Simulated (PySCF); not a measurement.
# Atomic calculation for Xe²⁺

System: Xe²⁺, configuration 1s2 2s2 2p6 3s2 3p6 3d10 4s2 4p6 4d10 5s2 5p3 6s1, multiplicity 5.
Method: unrestricted PBE, aug-cc-pwCVDZ-PP with ECP28, scalar-relativistic core potential (PySCF).

**Input**
```python
from pyscf import gto, scf, dft, mp, cc
mol = gto.M(atom="Xe 0 0 0", charge=2, spin=4, symmetry="D2h",
            basis="aug-cc-pwCVDZ-PP",
            ecp="aug-cc-pwCVDZ-PP")
mf = dft.UKS(mol, xc="PBE")
mf.irrep_nelec = {'Ag': (5, 4), 'B1g': (1, 1), 'B2g': (1, 1), 'B3g': (1, 1), 'B1u': (2, 1), 'B2u': (2, 1), 'B3u': (2, 1)}
mf.kernel()
```

The script is an equivalent of what the driver set up; the driver started from orbitals of its own, so the log can be shorter than this script's would be, and it computed the properties (radii, ⟨L²⟩, response) afterwards. It held the occupations shell by shell, which the script's counts by irreducible representation don't always enforce.

**Output (extracts)**
```
damping factor = 0
level_shift factor = 0
DIIS = <class 'pyscf.scf.diis.CDIIS'>
diis_start_cycle = 1
diis_space = 10
diis_damp = 0
SCF conv_tol = 1e-09
SCF conv_tol_grad = None
number electrons alpha = 14  beta = 10
XC functionals = PBE
    J. P. Perdew, K. Burke, and M. Ernzerhof.,  Phys. Rev. Lett. 77, 3865 (1996)
    J. P. Perdew, K. Burke, and M. Ernzerhof.,  Phys. Rev. Lett. 78, 1396 (1997)
    J. P. Perdew, K. Burke, and M. Ernzerhof.,  Phys. Rev. Lett. 77, 3865 (1996)
    J. P. Perdew, K. Burke, and M. Ernzerhof.,  Phys. Rev. Lett. 78, 1396 (1997)
cycle= 1 E= -327.583446092026  delta_E= -0.00578  |g|= 0.0163  |ddm|= 1.38
cycle= 2 E= -327.583541892727  delta_E= -9.58e-05  |g|= 0.00338  |ddm|= 0.114
cycle= 3 E= -327.583545742829  delta_E= -3.85e-06  |g|= 8.22e-05  |ddm|= 0.022
cycle= 4 E= -327.583545745031  delta_E= -2.2e-09  |g|= 4.81e-05  |ddm|= 0.000995
cycle= 5 E= -327.583545745484  delta_E= -4.54e-10  |g|= 3.11e-07  |ddm|= 0.000183
converged SCF energy = -327.583545745484  <S^2> = 6.0004423  2S+1 = 5.0001769
```

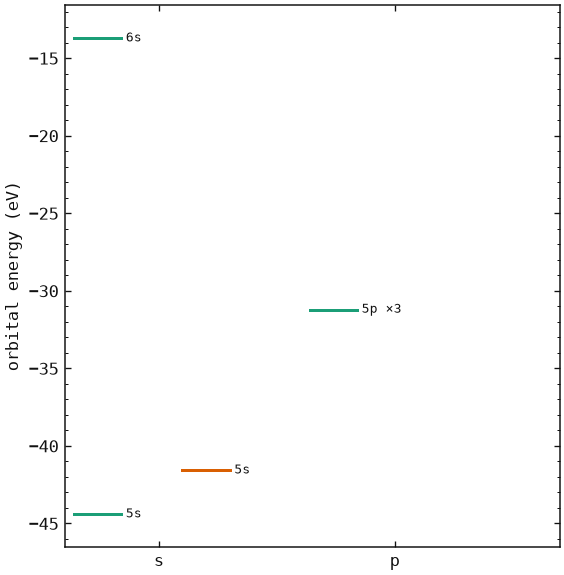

Figure 1. Orbital energies of the mean field, from the top down to −44.4 eV, by angular momentum, α spin at the left of each column and β at the right; ×n counts the orbitals under one label. Empty levels that the record names by l alone aren't drawn. The highest filled orbital is 6s α at −13.7 eV, the lowest empty one p β at −28.2 eV.

**Results in brief**

- outcome: converged
- total energy (valence electrons, under a core potential): −327.583546 hartree
- ⟨S²⟩: 6.000
- SCF iterations: 5
- hardware: 1 CPU thread, shared host
- CPU time: 0.58 s (integrals apart)

**Remarks**

The driver held the occupations shell by shell, and empty d levels lie below the filled 6s. The script shown fixes the counts by irreducible representation only, so by itself it can fall to another configuration. This is not the ground configuration of the species.
